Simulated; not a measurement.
**WH4OF2: molecular dynamics (part 1 of 3)**

System: WH4OF2.
Method: RHF/def2-SVP.

It belongs to a series of runs on one base structure; here: dynamics from the start. Figures and captions count atoms from 1; the log counts them from 0 in places.

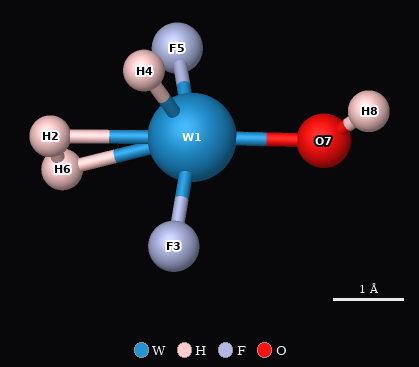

Fig. 1: The structure as given in the input (ball-and-stick view, seen at a tilt; atoms are numbered from 1 in the order of the input). Sticks mark near contacts.

### Results in brief

```csv
quantity,value
outcome,finished
mean temperature over the second half,2254 K
trajectory,"300 steps, 75 fs"
ensemble,nvt_nose_hoover
temperature in the input,3000.0 K
time step,0.25 fs
potential energy (last step),−9312.7091 eV
mean-field energy (last step),−9312.7091 eV
largest force (length of the vector) (last step),3.462 eV/Å
hardware,"1 thread of Arm Neoverse V2, 24 GiB of memory available, shared host"
wall time,9.3 min
peak memory,0.18 GiB
```

So short a trajectory is not equilibrated.

### Input
```yaml
crystal:
  periodic: [false, false, false]
  atoms:
    - { symbol: W, position_ang: [0.070955, 0.00385, -0.411469] }
    - { symbol: H, position_ang: [-0.078752, -0.373327, 1.585887] }
    - { symbol: F, position_ang: [1.868252, -0.303843, -0.088954] }
    - { symbol: H, position_ang: [0.030543, 1.379571, 0.547659] }
    - { symbol: F, position_ang: [-1.765667, -0.227145, -0.352519] }
    - { symbol: H, position_ang: [-0.072733, -1.091461, 1.278049] }
    - { symbol: O, position_ang: [0.211811, 0.304723, -2.2736] }
    - { symbol: H, position_ang: [0.263392, 1.100032, -2.782154] }
basis:
  gaussian: { orbitals: def2-SVP }
hamiltonian:
  xc: hf
md:
  timestep: 0.25
  n_steps: 300
  ensemble: nvt_nose_hoover
  temperature: 3000.0
  initial_velocities: maxwell_boltzmann
  seed: 795702
  nose_hoover: { tau: 50.0, chain_length: 3 }
```

Command:
```bash
dft run input.yaml --threads 1 --pin off --max-ram 2048MiB --backend cpu --events-out ev --progress --plain --runs-dir out
```

### Output
```
Engine: dft, aarch64-unknown-linux-gnu
Functional definition: HF
  exchange = exact_x
  correlation = 0
985 factors; integrals over basis functions are off by at most 3.6e-4 eV
mean field evaluation 1: about -9307.7841 eV, gradient 5.2e1 eV
mean field evaluation 2: about -9307.9763 eV, gradient 5.3e1 eV
mean field evaluation 4: about -9313.5071 eV, gradient 3.7e0 eV
mean field evaluation 8: about -9313.6273 eV, gradient 3.5e-1 eV
mean field evaluation 16: about -9299.3247 eV, gradient 6.7e1 eV
mean field -9313.62897607 eV, -342.2695518660 hartree, gradient 3.1e-5 eV, S^2 0.000000; 0 other end points of the search recorded, 0 dependent functions left out
the calculation of the forces begins
reference -9313.62897607 eV, -342.2695518660 hartree; 22, 22 occupied and 72, 72 virtual orbitals, 985 factors
md step     0: t =     0.00 fs  T =  3000.0 K  F+E_penalty+E_count = -9313.62897607 eV  E_kin = 2.326680 eV  conserved = -9311.30229608 eV  (81 SCF iters)
these checks for a lower state are left out or cut short: starts, cluster_reference, orbital_swaps, neighbouring_geometries, increment
985 factors; integrals over basis functions are off by at most 3.6e-4 eV
mean field evaluation 32: about -9313.3396 eV, gradient 2.2e-2 eV
mean field -9313.62482308 eV, -342.2693992465 hartree, gradient 1.4e-5 eV, S^2 0.000000; 0 other end points of the search recorded, 0 dependent functions left out
the calculation of the forces begins
reference -9313.62482308 eV, -342.2693992465 hartree; 22, 22 occupied and 72, 72 virtual orbitals, 985 factors
md step     1: t =     0.25 fs  T =  2994.7 K  F+E_penalty+E_count = -9313.62482308 eV  E_kin = 2.322543 eV  conserved = -9311.30228037 eV  (77 SCF iters)
[... from here on the SCF iterations and repeated set-up lines of each step are left out, up to the last step ...]
md step     2: t =     0.50 fs  T =  2979.3 K  F+E_penalty+E_count = -9313.61283913 eV  E_kin = 2.310601 eV  conserved = -9311.30223865 eV  (62 SCF iters)
md step     3: t =     0.75 fs  T =  2954.6 K  F+E_penalty+E_count = -9313.59367157 eV  E_kin = 2.291495 eV  conserved = -9311.30217811 eV  (62 SCF iters)
md step     4: t =     1.00 fs  T =  2922.0 K  F+E_penalty+E_count = -9313.56827026 eV  E_kin = 2.266169 eV  conserved = -9311.30210579 eV  (62 SCF iters)
md step     5: t =     1.25 fs  T =  2882.8 K  F+E_penalty+E_count = -9313.53777462 eV  E_kin = 2.235756 eV  conserved = -9311.30202856 eV  (61 SCF iters)
md step     6: t =     1.50 fs  T =  2838.6 K  F+E_penalty+E_count = -9313.50340633 eV  E_kin = 2.201475 eV  conserved = -9311.30195193 eV  (62 SCF iters)
md step     7: t =     1.75 fs  T =  2790.9 K  F+E_penalty+E_count = -9313.46637916 eV  E_kin = 2.164535 eV  conserved = -9311.30188037 eV  (63 SCF iters)
md step     8: t =     2.00 fs  T =  2741.3 K  F+E_penalty+E_count = -9313.42782650 eV  E_kin = 2.126068 eV  conserved = -9311.30181722 eV  (76 SCF iters)
md step     9: t =     2.25 fs  T =  2691.0 K  F+E_penalty+E_count = -9313.38874505 eV  E_kin = 2.087070 eV  conserved = -9311.30176524 eV  (76 SCF iters)
md step    10: t =     2.50 fs  T =  2641.1 K  F+E_penalty+E_count = -9313.34994971 eV  E_kin = 2.048355 eV  conserved = -9311.30172664 eV  (77 SCF iters)
md step    11: t =     2.75 fs  T =  2592.3 K  F+E_penalty+E_count = -9313.31203667 eV  E_kin = 2.010518 eV  conserved = -9311.30170380 eV  (77 SCF iters)
md step    12: t =     3.00 fs  T =  2545.1 K  F+E_penalty+E_count = -9313.27534978 eV  E_kin = 1.973903 eV  conserved = -9311.30169832 eV  (76 SCF iters)
md step    13: t =     3.25 fs  T =  2499.6 K  F+E_penalty+E_count = -9313.23995432 eV  E_kin = 1.938573 eV  conserved = -9311.30171200 eV  (76 SCF iters)
md step    14: t =     3.50 fs  T =  2455.4 K  F+E_penalty+E_count = -9313.20561752 eV  E_kin = 1.904297 eV  conserved = -9311.30174501 eV  (62 SCF iters)
md step    15: t =     3.75 fs  T =  2411.9 K  F+E_penalty+E_count = -9313.17180937 eV  E_kin = 1.870547 eV  conserved = -9311.30179617 eV  (62 SCF iters)
md step    16: t =     4.00 fs  T =  2368.0 K  F+E_penalty+E_count = -9313.13773212 eV  E_kin = 1.836530 eV  conserved = -9311.30186130 eV  (61 SCF iters)
md step    17: t =     4.25 fs  T =  2322.5 K  F+E_penalty+E_count = -9313.10239677 eV  E_kin = 1.801267 eV  conserved = -9311.30193224 eV  (62 SCF iters)
md step    18: t =     4.50 fs  T =  2274.1 K  F+E_penalty+E_count = -9313.06475993 eV  E_kin = 1.763726 eV  conserved = -9311.30199595 eV  (76 SCF iters)
md step    19: t =     4.75 fs  T =  2221.7 K  F+E_penalty+E_count = -9313.02392900 eV  E_kin = 1.723033 eV  conserved = -9311.30203572 eV  (63 SCF iters)
md step    20: t =     5.00 fs  T =  2164.5 K  F+E_penalty+E_count = -9312.97942060 eV  E_kin = 1.678723 eV  conserved = -9311.30203295 eV  (78 SCF iters)
md step    21: t =     5.25 fs  T =  2103.0 K  F+E_penalty+E_count = -9312.93143337 eV  E_kin = 1.631008 eV  conserved = -9311.30197393 eV  (76 SCF iters)
md step    22: t =     5.50 fs  T =  2038.5 K  F+E_penalty+E_count = -9312.88104780 eV  E_kin = 1.580972 eV  conserved = -9311.30185477 eV  (77 SCF iters)
md step    23: t =     5.75 fs  T =  1973.5 K  F+E_penalty+E_count = -9312.83025415 eV  E_kin = 1.530593 eV  conserved = -9311.30168967 eV  (95 SCF iters)
md step    24: t =     6.00 fs  T =  1911.5 K  F+E_penalty+E_count = -9312.78170827 eV  E_kin = 1.482491 eV  conserved = -9311.30151265 eV  (76 SCF iters)
md step    25: t =     6.25 fs  T =  1856.0 K  F+E_penalty+E_count = -9312.73819710 eV  E_kin = 1.439407 eV  conserved = -9311.30137055 eV  (76 SCF iters)
md step    26: t =     6.50 fs  T =  1809.7 K  F+E_penalty+E_count = -9312.70192330 eV  E_kin = 1.403502 eV  conserved = -9311.30130733 eV  (76 SCF iters)
md step    27: t =     6.75 fs  T =  1773.8 K  F+E_penalty+E_count = -9312.67384414 eV  E_kin = 1.375709 eV  conserved = -9311.30134654 eV  (76 SCF iters)
md step    28: t =     7.00 fs  T =  1747.7 K  F+E_penalty+E_count = -9312.65332899 eV  E_kin = 1.355409 eV  conserved = -9311.30147959 eV  (76 SCF iters)
md step    29: t =     7.25 fs  T =  1728.5 K  F+E_penalty+E_count = -9312.63829355 eV  E_kin = 1.340556 eV  conserved = -9311.30166962 eV  (77 SCF iters)
md step    30: t =     7.50 fs  T =  1712.6 K  F+E_penalty+E_count = -9312.62575868 eV  E_kin = 1.328221 eV  conserved = -9311.30186679 eV  (77 SCF iters)
md step    31: t =     7.75 fs  T =  1696.0 K  F+E_penalty+E_count = -9312.61260933 eV  E_kin = 1.315334 eV  conserved = -9311.30202659 eV  (78 SCF iters)
md step    32: t =     8.00 fs  T =  1675.4 K  F+E_penalty+E_count = -9312.59628140 eV  E_kin = 1.299357 eV  conserved = -9311.30212228 eV  (76 SCF iters)
md step    33: t =     8.25 fs  T =  1648.8 K  F+E_penalty+E_count = -9312.57518970 eV  E_kin = 1.278709 eV  conserved = -9311.30214764 eV  (75 SCF iters)
md step    34: t =     8.50 fs  T =  1615.5 K  F+E_penalty+E_count = -9312.54884811 eV  E_kin = 1.252893 eV  conserved = -9311.30211103 eV  (76 SCF iters)
md step    35: t =     8.75 fs  T =  1576.1 K  F+E_penalty+E_count = -9312.51774847 eV  E_kin = 1.222381 eV  conserved = -9311.30203024 eV  (76 SCF iters)
md step    36: t =     9.00 fs  T =  1532.3 K  F+E_penalty+E_count = -9312.48309923 eV  E_kin = 1.188361 eV  conserved = -9311.30192480 eV  (76 SCF iters)
md step    37: t =     9.25 fs  T =  1485.9 K  F+E_penalty+E_count = -9312.44652821 eV  E_kin = 1.152440 eV  conserved = -9311.30181158 eV  (76 SCF iters)
md step    38: t =     9.50 fs  T =  1439.5 K  F+E_penalty+E_count = -9312.40981415 eV  E_kin = 1.116384 eV  conserved = -9311.30170358 eV  (76 SCF iters)
md step    39: t =     9.75 fs  T =  1395.0 K  F+E_penalty+E_count = -9312.37467537 eV  E_kin = 1.081901 eV  conserved = -9311.30160956 eV  (76 SCF iters)
md step    40: t =    10.00 fs  T =  1354.5 K  F+E_penalty+E_count = -9312.34262062 eV  E_kin = 1.050494 eV  conserved = -9311.30153518 eV  (75 SCF iters)
md step    41: t =    10.25 fs  T =  1319.5 K  F+E_penalty+E_count = -9312.31485080 eV  E_kin = 1.023363 eV  conserved = -9311.30148368 eV  (74 SCF iters)
md step    42: t =    10.50 fs  T =  1291.1 K  F+E_penalty+E_count = -9312.29219823 eV  E_kin = 1.001339 eV  conserved = -9311.30145717 eV  (71 SCF iters)
md step    43: t =    10.75 fs  T =  1269.9 K  F+E_penalty+E_count = -9312.27508872 eV  E_kin = 0.984850 eV  conserved = -9311.30145685 eV  (76 SCF iters)
md step    44: t =    11.00 fs  T =  1255.7 K  F+E_penalty+E_count = -9312.26351868 eV  E_kin = 0.973893 eV  conserved = -9311.30148354 eV  (73 SCF iters)
md step    45: t =    11.25 fs  T =  1248.2 K  F+E_penalty+E_count = -9312.25704302 eV  E_kin = 0.968027 eV  conserved = -9311.30153725 eV  (76 SCF iters)
md step    46: t =    11.50 fs  T =  1246.0 K  F+E_penalty+E_count = -9312.25477741 eV  E_kin = 0.966372 eV  conserved = -9311.30161669 eV  (76 SCF iters)
md step    47: t =    11.75 fs  T =  1247.7 K  F+E_penalty+E_count = -9312.25542389 eV  E_kin = 0.967636 eV  conserved = -9311.30171832 eV  (77 SCF iters)
md step    48: t =    12.00 fs  T =  1250.9 K  F+E_penalty+E_count = -9312.25733469 eV  E_kin = 0.970179 eV  conserved = -9311.30183483 eV  (76 SCF iters)
md step    49: t =    12.25 fs  T =  1253.5 K  F+E_penalty+E_count = -9312.25863338 eV  E_kin = 0.972139 eV  conserved = -9311.30195436 eV  (99 SCF iters)
md step    50: t =    12.50 fs  T =  1252.8 K  F+E_penalty+E_count = -9312.25740899 eV  E_kin = 0.971620 eV  conserved = -9311.30205940 eV  (76 SCF iters)
md step    51: t =    12.75 fs  T =  1246.8 K  F+E_penalty+E_count = -9312.25199111 eV  E_kin = 0.966970 eV  conserved = -9311.30212813 eV  (76 SCF iters)
md step    52: t =    13.00 fs  T =  1234.1 K  F+E_penalty+E_count = -9312.24128590 eV  E_kin = 0.957116 eV  conserved = -9311.30213752 eV  (77 SCF iters)
md step    53: t =    13.25 fs  T =  1214.5 K  F+E_penalty+E_count = -9312.22511828 eV  E_kin = 0.941892 eV  conserved = -9311.30207169 eV  (76 SCF iters)
md step    54: t =    13.50 fs  T =  1189.2 K  F+E_penalty+E_count = -9312.20446969 eV  E_kin = 0.922277 eV  conserved = -9311.30192883 eV  (76 SCF iters)
md step    55: t =    13.75 fs  T =  1161.0 K  F+E_penalty+E_count = -9312.18148460 eV  E_kin = 0.900390 eV  conserved = -9311.30173070 eV  (76 SCF iters)
md step    56: t =    14.00 fs  T =  1133.6 K  F+E_penalty+E_count = -9312.15913045 eV  E_kin = 0.879151 eV  conserved = -9311.30152262 eV  (76 SCF iters)
md step    57: t =    14.25 fs  T =  1110.9 K  F+E_penalty+E_count = -9312.14051179 eV  E_kin = 0.861608 eV  conserved = -9311.30136262 eV  (77 SCF iters)
md step    58: t =    14.50 fs  T =  1096.1 K  F+E_penalty+E_count = -9312.12800567 eV  E_kin = 0.850093 eV  conserved = -9311.30130012 eV  (77 SCF iters)
md step    59: t =    14.75 fs  T =  1090.2 K  F+E_penalty+E_count = -9312.12253033 eV  E_kin = 0.845511 eV  conserved = -9311.30135468 eV  (74 SCF iters)
md step    60: t =    15.00 fs  T =  1092.2 K  F+E_penalty+E_count = -9312.12325782 eV  E_kin = 0.847061 eV  conserved = -9311.30150612 eV  (78 SCF iters)
md step    61: t =    15.25 fs  T =  1099.2 K  F+E_penalty+E_count = -9312.12790470 eV  E_kin = 0.852517 eV  conserved = -9311.30170458 eV  (78 SCF iters)
md step    62: t =    15.50 fs  T =  1107.5 K  F+E_penalty+E_count = -9312.13346611 eV  E_kin = 0.858933 eV  conserved = -9311.30189197 eV  (78 SCF iters)
md step    63: t =    15.75 fs  T =  1113.4 K  F+E_penalty+E_count = -9312.13708157 eV  E_kin = 0.863496 eV  conserved = -9311.30202324 eV  (78 SCF iters)
md step    64: t =    16.00 fs  T =  1114.3 K  F+E_penalty+E_count = -9312.13672110 eV  E_kin = 0.864192 eV  conserved = -9311.30207723 eV  (79 SCF iters)
md step    65: t =    16.25 fs  T =  1109.1 K  F+E_penalty+E_count = -9312.13152416 eV  E_kin = 0.860153 eV  conserved = -9311.30205617 eV  (81 SCF iters)
md step    66: t =    16.50 fs  T =  1098.1 K  F+E_penalty+E_count = -9312.12179095 eV  E_kin = 0.851657 eV  conserved = -9311.30197651 eV  (79 SCF iters)
md step    67: t =    16.75 fs  T =  1082.9 K  F+E_penalty+E_count = -9312.10873961 eV  E_kin = 0.839893 eV  conserved = -9311.30186171 eV  (77 SCF iters)
md step    68: t =    17.00 fs  T =  1065.8 K  F+E_penalty+E_count = -9312.09415606 eV  E_kin = 0.826620 eV  conserved = -9311.30173444 eV  (79 SCF iters)
md step    69: t =    17.25 fs  T =  1049.3 K  F+E_penalty+E_count = -9312.08004497 eV  E_kin = 0.813824 eV  conserved = -9311.30161299 eV  (76 SCF iters)
md step    70: t =    17.50 fs  T =  1035.9 K  F+E_penalty+E_count = -9312.06833841 eV  E_kin = 0.803424 eV  conserved = -9311.30151049 eV  (79 SCF iters)
md step    71: t =    17.75 fs  T =  1027.7 K  F+E_penalty+E_count = -9312.06067981 eV  E_kin = 0.797061 eV  conserved = -9311.30143558 eV  (79 SCF iters)
md step    72: t =    18.00 fs  T =  1026.3 K  F+E_penalty+E_count = -9312.05827800 eV  E_kin = 0.795944 eV  conserved = -9311.30139353 eV  (79 SCF iters)
md step    73: t =    18.25 fs  T =  1032.5 K  F+E_penalty+E_count = -9312.06181590 eV  E_kin = 0.800763 eV  conserved = -9311.30138736 eV  (79 SCF iters)
md step    74: t =    18.50 fs  T =  1046.5 K  F+E_penalty+E_count = -9312.07139866 eV  E_kin = 0.811630 eV  conserved = -9311.30141846 eV  (79 SCF iters)
md step    75: t =    18.75 fs  T =  1067.7 K  F+E_penalty+E_count = -9312.08653202 eV  E_kin = 0.828062 eV  conserved = -9311.30148644 eV  (84 SCF iters)
md step    76: t =    19.00 fs  T =  1094.7 K  F+E_penalty+E_count = -9312.10613134 eV  E_kin = 0.848986 eV  conserved = -9311.30158887 eV  (81 SCF iters)
md step    77: t =    19.25 fs  T =  1125.4 K  F+E_penalty+E_count = -9312.12860606 eV  E_kin = 0.872790 eV  conserved = -9311.30175542 eV  (80 SCF iters)
md step    78: t =    19.50 fs  T =  1157.1 K  F+E_penalty+E_count = -9312.15182480 eV  E_kin = 0.897428 eV  conserved = -9311.30190402 eV  (79 SCF iters)
md step    79: t =    19.75 fs  T =  1187.0 K  F+E_penalty+E_count = -9312.17351938 eV  E_kin = 0.920616 eV  conserved = -9311.30205210 eV  (81 SCF iters)
md step    80: t =    20.00 fs  T =  1212.2 K  F+E_penalty+E_count = -9312.19143927 eV  E_kin = 0.940124 eV  conserved = -9311.30217428 eV  (81 SCF iters)
md step    81: t =    20.25 fs  T =  1230.3 K  F+E_penalty+E_count = -9312.20378884 eV  E_kin = 0.954181 eV  conserved = -9311.30223990 eV  (79 SCF iters)
md step    82: t =    20.50 fs  T =  1240.3 K  F+E_penalty+E_count = -9312.20969741 eV  E_kin = 0.961934 eV  conserved = -9311.30222067 eV  (80 SCF iters)
md step    83: t =    20.75 fs  T =  1242.8 K  F+E_penalty+E_count = -9312.20964781 eV  E_kin = 0.963871 eV  conserved = -9311.30209990 eV  (80 SCF iters)
md step    84: t =    21.00 fs  T =  1240.4 K  F+E_penalty+E_count = -9312.20569744 eV  E_kin = 0.962031 eV  conserved = -9311.30188717 eV  (80 SCF iters)
md step    85: t =    21.25 fs  T =  1237.6 K  F+E_penalty+E_count = -9312.20129182 eV  E_kin = 0.959811 eV  conserved = -9311.30162677 eV  (77 SCF iters)
md step    86: t =    21.50 fs  T =  1239.5 K  F+E_penalty+E_count = -9312.20055841 eV  E_kin = 0.961270 eV  conserved = -9311.30139151 eV  (77 SCF iters)
md step    87: t =    21.75 fs  T =  1250.7 K  F+E_penalty+E_count = -9312.20718269 eV  E_kin = 0.970025 eV  conserved = -9311.30125891 eV  (78 SCF iters)
md step    88: t =    22.00 fs  T =  1274.1 K  F+E_penalty+E_count = -9312.22323206 eV  E_kin = 0.988116 eV  conserved = -9311.30127730 eV  (78 SCF iters)
md step    89: t =    22.25 fs  T =  1309.1 K  F+E_penalty+E_count = -9312.24842705 eV  E_kin = 1.015286 eV  conserved = -9311.30144165 eV  (76 SCF iters)
md step    90: t =    22.50 fs  T =  1352.6 K  F+E_penalty+E_count = -9312.28021027 eV  E_kin = 1.049053 eV  conserved = -9311.30169610 eV  (77 SCF iters)
md step    91: t =    22.75 fs  T =  1399.6 K  F+E_penalty+E_count = -9312.31458047 eV  E_kin = 1.085506 eV  conserved = -9311.30196077 eV  (80 SCF iters)
md step    92: t =    23.00 fs  T =  1444.7 K  F+E_penalty+E_count = -9312.34730180 eV  E_kin = 1.120483 eV  conserved = -9311.30216573 eV  (79 SCF iters)
md step    93: t =    23.25 fs  T =  1483.6 K  F+E_penalty+E_count = -9312.37499006 eV  E_kin = 1.150632 eV  conserved = -9311.30227216 eV  (80 SCF iters)
md step    94: t =    23.50 fs  T =  1513.8 K  F+E_penalty+E_count = -9312.39574623 eV  E_kin = 1.174048 eV  conserved = -9311.30227563 eV  (79 SCF iters)
md step    95: t =    23.75 fs  T =  1534.9 K  F+E_penalty+E_count = -9312.40927234 eV  E_kin = 1.190396 eV  conserved = -9311.30219642 eV  (80 SCF iters)
md step    96: t =    24.00 fs  T =  1548.1 K  F+E_penalty+E_count = -9312.41660144 eV  E_kin = 1.200665 eV  conserved = -9311.30206456 eV  (77 SCF iters)
md step    97: t =    24.25 fs  T =  1555.9 K  F+E_penalty+E_count = -9312.41964394 eV  E_kin = 1.206723 eV  conserved = -9311.30191145 eV  (106 SCF iters)
md step    98: t =    24.50 fs  T =  1561.3 K  F+E_penalty+E_count = -9312.42070719 eV  E_kin = 1.210844 eV  conserved = -9311.30176252 eV  (79 SCF iters)
md step    99: t =    24.75 fs  T =  1567.0 K  F+E_penalty+E_count = -9312.42208965 eV  E_kin = 1.215307 eV  conserved = -9311.30163582 eV  (79 SCF iters)
md step   100: t =    25.00 fs  T =  1575.8 K  F+E_penalty+E_count = -9312.42578115 eV  E_kin = 1.222094 eV  conserved = -9311.30154277 eV  (79 SCF iters)
md step   101: t =    25.25 fs  T =  1589.4 K  F+E_penalty+E_count = -9312.43326538 eV  E_kin = 1.232691 eV  conserved = -9311.30148976 eV  (79 SCF iters)
md step   102: t =    25.50 fs  T =  1609.1 K  F+E_penalty+E_count = -9312.44543966 eV  E_kin = 1.247967 eV  conserved = -9311.30151490 eV  (75 SCF iters)
md step   103: t =    25.75 fs  T =  1635.1 K  F+E_penalty+E_count = -9312.46241723 eV  E_kin = 1.268118 eV  conserved = -9311.30154809 eV  (75 SCF iters)
md step   104: t =    26.00 fs  T =  1666.7 K  F+E_penalty+E_count = -9312.48372678 eV  E_kin = 1.292652 eV  conserved = -9311.30162310 eV  (74 SCF iters)
md step   105: t =    26.25 fs  T =  1702.5 K  F+E_penalty+E_count = -9312.50819849 eV  E_kin = 1.320413 eV  conserved = -9311.30173596 eV  (72 SCF iters)
md step   106: t =    26.50 fs  T =  1740.2 K  F+E_penalty+E_count = -9312.53407007 eV  E_kin = 1.349654 eV  conserved = -9311.30187905 eV  (74 SCF iters)
md step   107: t =    26.75 fs  T =  1777.0 K  F+E_penalty+E_count = -9312.55911906 eV  E_kin = 1.378166 eV  conserved = -9311.30203969 eV  (65 SCF iters)
md step   108: t =    27.00 fs  T =  1809.7 K  F+E_penalty+E_count = -9312.58087867 eV  E_kin = 1.403498 eV  conserved = -9311.30219856 eV  (73 SCF iters)
md step   109: t =    27.25 fs  T =  1835.2 K  F+E_penalty+E_count = -9312.59695711 eV  E_kin = 1.423274 eV  conserved = -9311.30232870 eV  (72 SCF iters)
md step   110: t =    27.50 fs  T =  1851.1 K  F+E_penalty+E_count = -9312.60546407 eV  E_kin = 1.435617 eV  conserved = -9311.30239887 eV  (78 SCF iters)
md step   111: t =    27.75 fs  T =  1856.3 K  F+E_penalty+E_count = -9312.60549901 eV  E_kin = 1.439636 eV  conserved = -9311.30237891 eV  (63 SCF iters)
```
